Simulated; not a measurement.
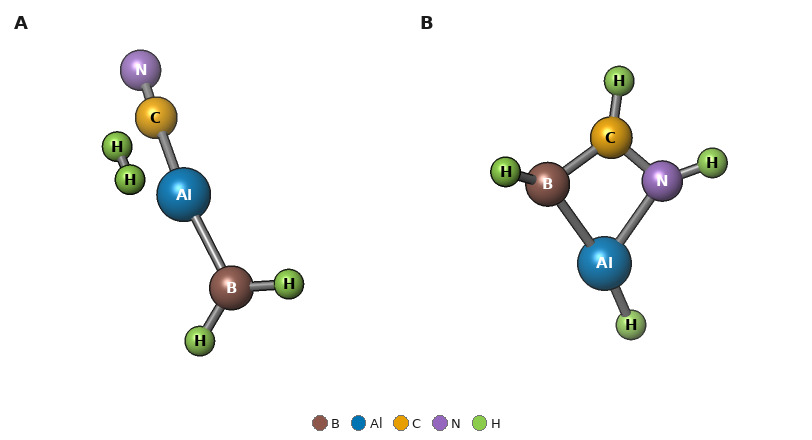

2 stationary structures of one formula. Charge +1, singlet. Geometries: PBE-D4/def2-SVP. Electronic energies: PBE-D4/def2-SVP, without zero-point energy. No frequency run is at hand to confirm each as a minimum. Each is one conformer, not always the lowest.

Question: Which is lowest in energy, and by how much?

Answer: B is lowest (C1); A lies 54.0 kcal/mol above it.

Cost: of two timed runs behind this (inputs of 8 atoms), the shorter needed 17 s of wall time and the longer 41 s, on 2 threads of Arm Neoverse V2. The hosts were shared, so the times are rough. The program was a development build.
